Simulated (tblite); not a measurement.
Geometry relaxation, with input and output: C$_{4}$H$_{9}$ClO$_{2}$Si (part 1 of 4)

C$_{4}$H$_{9}$ClO$_{2}$Si, computed with GFN2-xTB geometry optimisation, gas phase (tblite 0.8.0).

It belongs to a series of runs on one base structure; here: H on Si replaced by CH2Cl.

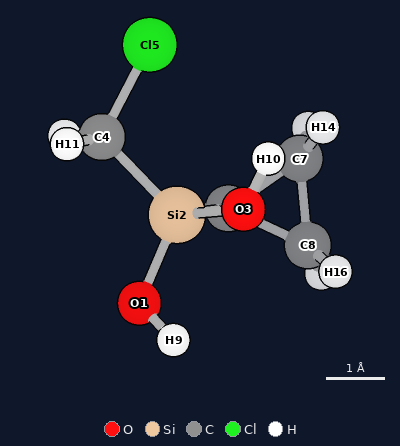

**Figure 1.** The starting structure (ball-and-stick view, seen at a tilt; atoms are numbered from 1 in the order of the input). Bond lengths as drawn: C–C 1.50 to 1.52 Å, C–Cl 1.80 Å, C–H 1.08 to 1.10 Å, C–Si 1.87 to 1.90 Å, H–O 0.97 to 0.98 Å and O–Si 1.66 to 1.68 Å.

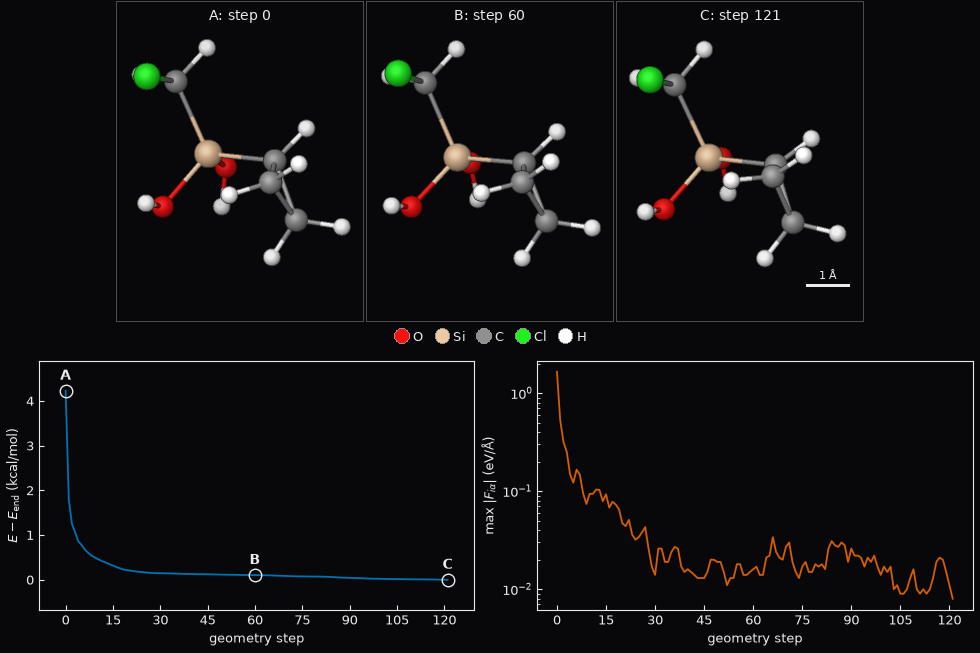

**Figure 2.** Frames of the relaxation (ball-and-stick view, seen at a tilt) above the curves, on which the letters mark them (steps are counted from 0).

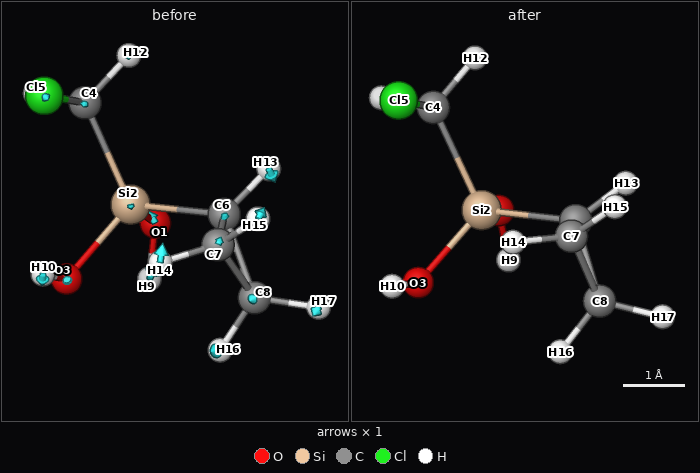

**Figure 3.** Before (left) and after (right) the relaxation, at one scale (ball-and-stick view, seen at a tilt). The teal arrows give the displacements, at true length. The largest move after the best rigid fit is that of H9, 0.42 Å. Largest moves by element: H 0.42 Å, O 0.24 Å, C 0.18 Å, Cl 0.14 Å, Si 0.10 Å. Among the contacts that change: Si2–O3 1.682 → 1.630 Å, Si2–C4 1.869 → 1.911 Å, O1–Si2 1.664 → 1.623 Å, O3–H10 0.977 → 0.954 Å. Among the angles that change: O1–Si2–C4 112.5° → 103.7°, Si2–O1–H9 114.0° → 120.1°, Si2–O3–H10 114.6° → 120.3°. The energy falls by 4.23 kcal/mol in 121 geometry steps. The largest force component goes from 1.6 to 0.008 eV/Å. (Atoms are counted from 1 in the order of the input.)

The input that produced these results follows, with the program's output.

## Input
```
{"job": {"kind": "relax", "xc": "GFN2-xTB", "basis": "xTB"}, "charge": 0, "multiplicity": 1}
O     -0.085700    -1.008600    -2.227500
Si    -0.556700    -0.465000    -0.727400
O     -0.607700    -1.848900     0.227600
C     -2.196400     0.430200    -0.772900
Cl    -2.753700     0.707500     0.912000
C      0.794900     0.687700    -0.052700
C      1.065400     0.750500     1.426900
C      2.059800     0.079100     0.522200
H      0.407000    -1.842900    -2.207700
H     -0.941100    -1.704200     1.134900
H     -2.960900    -0.178200    -1.271400
H     -2.120300     1.386900    -1.265800
H      0.895900     1.602800    -0.613600
H      0.509700     0.119800     2.113600
H      1.339500     1.714900     1.859100
H      2.147200    -1.003100     0.599500
H      2.996100     0.583600     0.333300
```

The first line tells a small driver script what to run in tblite; the rest is the geometry in Å.

Run as:
```bash
OMP_NUM_THREADS=1 python <driver script> task.json out
```

## What the program printed
```
step      E/eV     max force
  0    -751.48188    2.281
  1    -751.58739    0.734
  2    -751.61103    0.355
  3    -751.61920    0.280
  4    -751.62791    0.158
  5    -751.63124    0.153
  6    -751.63546    0.168
  7    -751.63869    0.154
  8    -751.64133    0.108
  9    -751.64317    0.096
 10    -751.64481    0.096
 11    -751.64630    0.102
 12    -751.64765    0.104
 13    -751.64891    0.103
 14    -751.65018    0.085
 15    -751.65144    0.105
 16    -751.65268    0.093
 17    -751.65389    0.100
 18    -751.65492    0.085
 19    -751.65563    0.080
 20    -751.65611    0.057
 21    -751.65654    0.048
 22    -751.65700    0.053
 23    -751.65742    0.046
 24    -751.65773    0.042
 25    -751.65799    0.038
 26    -751.65827    0.046
 27    -751.65853    0.044
 28    -751.65868    0.028
 29    -751.65875    0.017
 30    -751.65881    0.020
 31    -751.65889    0.028
 32    -751.65898    0.027
 33    -751.65905    0.020
 34    -751.65910    0.020
 35    -751.65918    0.025
 36    -751.65928    0.031
 37    -751.65940    0.030
 38    -751.65948    0.020
 39    -751.65954    0.020
 40    -751.65960    0.019
 41    -751.65966    0.021
 42    -751.65972    0.017
 43    -751.65976    0.015
 44    -751.65981    0.016
 45    -751.65985    0.017
 46    -751.65991    0.019
 47    -751.65998    0.024
 48    -751.66005    0.023
 49    -751.66013    0.021
 50    -751.66020    0.025
 51    -751.66027    0.022
 52    -751.66032    0.015
 53    -751.66036    0.014
 54    -751.66040    0.016
 55    -751.66045    0.023
 56    -751.66050    0.024
 57    -751.66055    0.018
 58    -751.66058    0.014
 59    -751.66062    0.021
 60    -751.66066    0.022
 61    -751.66070    0.022
 62    -751.66074    0.017
 63    -751.66078    0.017
 64    -751.66084    0.027
 65    -751.66093    0.027
 66    -751.66107    0.044
 67    -751.66120    0.028
 68    -751.66132    0.024
 69    -751.66141    0.027
 70    -751.66150    0.035
 71    -751.66163    0.039
 72    -751.66175    0.025
 73    -751.66182    0.018
 74    -751.66187    0.016
 75    -751.66191    0.019
 76    -751.66195    0.021
 77    -751.66200    0.016
 78    -751.66205    0.015
 79    -751.66208    0.018
 80    -751.66211    0.018
 81    -751.66215    0.019
 82    -751.66221    0.017
 83    -751.66231    0.027
 84    -751.66246    0.033
 85    -751.66264    0.032
 86    -751.66282    0.029
 87    -751.66298    0.031
 88    -751.66311    0.029
 89    -751.66324    0.024
 90    -751.66333    0.031
 91    -751.66342    0.023
 92    -751.66348    0.023
 93    -751.66359    0.022
 94    -751.66370    0.021
 95    -751.66388    0.022
 96    -751.66400    0.024
 97    -751.66409    0.028
 98    -751.66416    0.026
 99    -751.66421    0.022
100    -751.66427    0.021
101    -751.66436    0.020
102    -751.66442    0.021
103    -751.66447    0.016
104    -751.66451    0.013
105    -751.66453    0.011
106    -751.66455    0.011
107    -751.66458    0.013
108    -751.66462    0.017
109    -751.66467    0.021
110    -751.66471    0.014
111    -751.66474    0.010
112    -751.66476    0.015
113    -751.66479    0.014
114    -751.66483    0.016
115    -751.66487    0.017
116    -751.66491    0.024
117    -751.66497    0.026
118    -751.66504    0.025
119    -751.66514    0.020
120    -751.66520    0.014
121    -751.66523    0.009
```

## Trajectory as extended XYZ (Å, eV, eV/Å), 48 of the 122 frames kept, from step=0 to step=121
```
17
Properties=species:S:1:pos:R:3:forces:R:3 step=0 energy=-751.48188
O    -0.0857   -1.0086   -2.2275   -0.2220  -0.2340   0.9430
Si   -0.5567   -0.4650   -0.7274    1.6490  -1.5740   0.0710
O    -0.6077   -1.8489    0.2276   -0.4570   1.2060   0.2120
C    -2.1964    0.4302   -0.7729   -0.7400  -0.2520  -0.0870
Cl   -2.7537    0.7075    0.9120    0.0270   0.0420  -0.2680
C     0.7949    0.6877   -0.0527   -0.2300  -0.6770   0.1940
C     1.0654    0.7505    1.4269    0.4060   0.2190   0.0520
C     2.0598    0.0791    0.5222   -0.3490   0.1730   0.1670
H     0.4070   -1.8429   -2.2077   -0.3280   0.5460  -0.1030
H    -0.9411   -1.7042    1.1349    0.3150  -0.2570  -0.8980
H    -2.9609   -0.1782   -1.2714    0.0810   0.2920   0.1650
H    -2.1203    1.3869   -1.2658   -0.1510   0.2030   0.0010
H     0.8959    1.6028   -0.6136    0.2430   0.1800   0.1040
H     0.5097    0.1198    2.1136   -0.0100   0.1650  -0.2180
H     1.3395    1.7149    1.8591   -0.1220  -0.3120  -0.1470
H     2.1472   -1.0031    0.5995   -0.0820   0.3240  -0.1700
H     2.9961    0.5836    0.3333   -0.0300  -0.0460  -0.0190
17
Properties=species:S:1:pos:R:3:forces:R:3 step=3 energy=-751.61920
O    -0.0983   -1.0166   -2.1981   -0.1530  -0.0800   0.0120
Si   -0.5140   -0.4992   -0.7186   -0.0460   0.2520   0.1120
O    -0.6196   -1.8183    0.2252   -0.0280  -0.1710  -0.0280
C    -2.1983    0.4194   -0.7759    0.1690  -0.0910  -0.0960
Cl   -2.7532    0.7093    0.8994    0.0110   0.0100  -0.1260
C     0.7906    0.6738   -0.0477    0.0960   0.0540   0.0690
C     1.0752    0.7523    1.4288   -0.0030   0.0300   0.0320
C     2.0548    0.0859    0.5278    0.0750   0.0150   0.0080
H     0.3996   -1.8304   -2.2163    0.0270  -0.0420  -0.1650
H    -0.9357   -1.7122    1.1167   -0.0630  -0.0570   0.1030
H    -2.9665   -0.1706   -1.2685   -0.0370   0.0550   0.0250
H    -2.1285    1.3901   -1.2627   -0.0710  -0.0770   0.0700
H     0.9059    1.6004   -0.6026    0.1070  -0.0570   0.1460
H     0.5092    0.1281    2.1042   -0.0560   0.0350  -0.0270
H     1.3358    1.7088    1.8544   -0.0180   0.0490  -0.0250
H     2.1433   -0.9898    0.5921   -0.0310   0.0490  -0.0710
H     2.9929    0.5812    0.3318    0.0200   0.0280  -0.0390
17
Properties=species:S:1:pos:R:3:forces:R:3 step=5 energy=-751.63124
O    -0.1124   -1.0243   -2.1895   -0.0950  -0.0530  -0.0420
Si   -0.5069   -0.4926   -0.7091   -0.0760  -0.0770  -0.0060
O    -0.6252   -1.8215    0.2239   -0.0150  -0.0730   0.0260
C    -2.1871    0.4113   -0.7824   -0.1220   0.0450  -0.0110
Cl   -2.7523    0.7103    0.8876    0.0170  -0.0050  -0.0200
C     0.7963    0.6742   -0.0414    0.0380   0.0410   0.0070
C     1.0779    0.7537    1.4310    0.0150   0.0420   0.0860
C     2.0584    0.0894    0.5304    0.0760  -0.0150   0.0290
H     0.3993   -1.8297   -2.2301   -0.0080   0.0090  -0.1060
H    -0.9384   -1.7187    1.1179   -0.0480  -0.0690   0.0660
H    -2.9709   -0.1659   -1.2668    0.0580  -0.0270  -0.0150
H    -2.1353    1.3858   -1.2575    0.0240  -0.0070  -0.0350
H     0.9163    1.5967   -0.5899    0.0910   0.1220   0.0120
H     0.5051    0.1326    2.1002   -0.0530  -0.0100   0.0420
H     1.3339    1.7117    1.8520    0.0050   0.0850   0.0190
H     2.1403   -0.9838    0.5852    0.0130  -0.0680  -0.0270
H     2.9939    0.5827    0.3287    0.0810   0.0600  -0.0250
17
Properties=species:S:1:pos:R:3:forces:R:3 step=8 energy=-751.64133
O    -0.1395   -1.0389   -2.1866   -0.0690  -0.0030  -0.0170
Si   -0.5080   -0.4971   -0.7013    0.0460  -0.0540  -0.0110
O    -0.6335   -1.8317    0.2292   -0.0030   0.0640   0.0280
C    -2.1887    0.4094   -0.7878    0.0050   0.0140   0.0260
Cl   -2.7505    0.7110    0.8769   -0.0340   0.0100   0.0950
C     0.8055    0.6789   -0.0354   -0.0290  -0.0230  -0.0380
C     1.0842    0.7583    1.4405    0.0210  -0.0060  -0.0420
C     2.0691    0.0927    0.5380   -0.0310   0.0150   0.0060
H     0.3969   -1.8263   -2.2579   -0.0330   0.0470  -0.0400
H    -0.9468   -1.7355    1.1251   -0.0260  -0.0590   0.0090
H    -2.9699   -0.1681   -1.2700    0.0090  -0.0740  -0.0600
H    -2.1376    1.3831   -1.2601    0.0460   0.0370  -0.0900
H     0.9380    1.6083   -0.5755    0.0000   0.0010   0.0090
H     0.4961    0.1377    2.1018    0.0640   0.0580   0.0140
H     1.3327    1.7249    1.8533    0.0010  -0.0420   0.0260
H     2.1408   -0.9850    0.5760    0.0610   0.0510   0.0320
H     3.0041    0.5905    0.3239   -0.0290  -0.0360   0.0540
17
Properties=species:S:1:pos:R:3:forces:R:3 step=10 energy=-751.64481
O    -0.1546   -1.0444   -2.1883   -0.0630   0.0140  -0.0120
Si   -0.5073   -0.5022   -0.7000   -0.0100   0.0940   0.0140
O    -0.6363   -1.8322    0.2338    0.0180   0.0160   0.0120
C    -2.1907    0.4107   -0.7880    0.0570  -0.0190  -0.0220
Cl   -2.7521    0.7118    0.8799   -0.0240   0.0090  -0.0040
C     0.8072    0.6797   -0.0362    0.0130  -0.0140   0.0020
C     1.0874    0.7600    1.4418   -0.0320   0.0060  -0.0530
C     2.0715    0.0944    0.5408   -0.0290   0.0100  -0.0380
H     0.3937   -1.8218   -2.2712   -0.0200   0.0300  -0.0320
H    -0.9522   -1.7462    1.1294   -0.0280  -0.0280   0.0140
H    -2.9673   -0.1744   -1.2754    0.0520   0.0090   0.0110
H    -2.1345    1.3842   -1.2678    0.0120  -0.0590  -0.0090
H     0.9458    1.6136   -0.5705   -0.0420  -0.0710   0.0040
H     0.4972    0.1432    2.1042    0.0620   0.0310   0.0120
H     1.3327    1.7274    1.8559    0.0120  -0.0490   0.0010
H     2.1458   -0.9830    0.5754    0.0470   0.0420   0.0500
H     3.0066    0.5914    0.3261   -0.0240  -0.0220   0.0530
17
Properties=species:S:1:pos:R:3:forces:R:3 step=13 energy=-751.64891
O    -0.1810   -1.0488   -2.1900   -0.0320   0.0260   0.0170
Si   -0.5069   -0.5006   -0.6966   -0.0230  -0.0240   0.0100
O    -0.6370   -1.8289    0.2404    0.0280  -0.0030   0.0020
C    -2.1869    0.4097   -0.7892    0.0050  -0.0080   0.0210
Cl   -2.7567    0.7140    0.8797   -0.0020   0.0090  -0.1030
C     0.8096    0.6780   -0.0375    0.0000  -0.0090   0.0060
C     1.0876    0.7629    1.4386   -0.0020  -0.0040   0.0350
C     2.0721    0.0971    0.5404    0.0360  -0.0140   0.0180
H     0.3861   -1.8109   -2.2912   -0.0310   0.0490  -0.0090
H    -0.9621   -1.7621    1.1347   -0.0130   0.0160  -0.0230
H    -2.9573   -0.1805   -1.2798    0.0320   0.0120   0.0310
H    -2.1294    1.3782   -1.2778   -0.0040  -0.0300   0.0250
H     0.9493    1.6121   -0.5660   -0.0450  -0.0070  -0.0690
H     0.5054    0.1519    2.1092   -0.0150  -0.0580   0.0240
H     1.3349    1.7256    1.8585    0.0290   0.0380  -0.0290
H     2.1573   -0.9771    0.5816   -0.0020  -0.0490   0.0420
H     3.0080    0.5914    0.3351    0.0380   0.0530   0.0020
17
Properties=species:S:1:pos:R:3:forces:R:3 step=15 energy=-751.65144
O    -0.2014   -1.0491   -2.1898   -0.0130   0.0310   0.0020
Si   -0.5083   -0.4998   -0.6930    0.0460  -0.0930   0.0170
O    -0.6348   -1.8272    0.2448    0.0210  -0.0310   0.0090
C    -2.1825    0.4078   -0.7887   -0.0220   0.0050   0.0100
Cl   -2.7603    0.7165    0.8708   -0.0260   0.0280  -0.0070
C     0.8115    0.6759   -0.0375    0.0030  -0.0140   0.0080
C     1.0875    0.7644    1.4386    0.0510  -0.0210   0.0500
C     2.0750    0.0980    0.5414    0.0390  -0.0050   0.0630
H     0.3785   -1.7994   -2.3050   -0.0270   0.0490   0.0020
H    -0.9698   -1.7710    1.1362   -0.0050   0.0330  -0.0290
H    -2.9481   -0.1832   -1.2798   -0.0340  -0.0490  -0.0150
H    -2.1266    1.3712   -1.2819    0.0130   0.0550  -0.0100
H     0.9470    1.6090   -0.5687   -0.0270   0.0000  -0.0610
H     0.5103    0.1529    2.1142   -0.0170  -0.0420  -0.0070
H     1.3387    1.7269    1.8573    0.0080   0.0340  -0.0370
H     2.1649   -0.9764    0.5897   -0.0160  -0.0180   0.0190
H     3.0114    0.5955    0.3415    0.0070   0.0370  -0.0120
17
Properties=species:S:1:pos:R:3:forces:R:3 step=18 energy=-751.65492
O    -0.2325   -1.0450   -2.1907    0.0150   0.0280  -0.0130
Si   -0.5059   -0.5066   -0.6851    0.0040   0.0190   0.0200
O    -0.6283   -1.8323    0.2524    0.0150  -0.0680   0.0040
C    -2.1787    0.4055   -0.7893   -0.0070  -0.0060  -0.0350
Cl   -2.7700    0.7245    0.8591   -0.0430   0.0350   0.0640
C     0.8168    0.6709   -0.0350    0.0240  -0.0310   0.0220
C     1.0933    0.7643    1.4436    0.0110   0.0090  -0.0170
C     2.0835    0.0991    0.5499   -0.0010   0.0120   0.0040
H     0.3646   -1.7770   -2.3256    0.0070   0.0090  -0.0180
H    -0.9823   -1.7790    1.1359   -0.0070   0.0300   0.0040
H    -2.9389   -0.1932   -1.2817   -0.0240  -0.0160  -0.0170
H    -2.1206    1.3670   -1.2888    0.0110   0.0070  -0.0050
H     0.9404    1.6019   -0.5790    0.0110  -0.0730   0.0350
H     0.5159    0.1503    2.1198    0.0220   0.0320  -0.0350
H     1.3447    1.7325    1.8511   -0.0270  -0.0100  -0.0020
H     2.1742   -0.9764    0.6039    0.0090   0.0430  -0.0030
H     3.0166    0.6054    0.3494   -0.0200  -0.0210  -0.0070
```

The GFN2-xTB geometry optimisation behind this (17 atoms in its input) took 0.96 s of wall time on one thread of Arm Neoverse V1, with a peak memory of 0.18 GiB. The host was shared, so the time is rough.
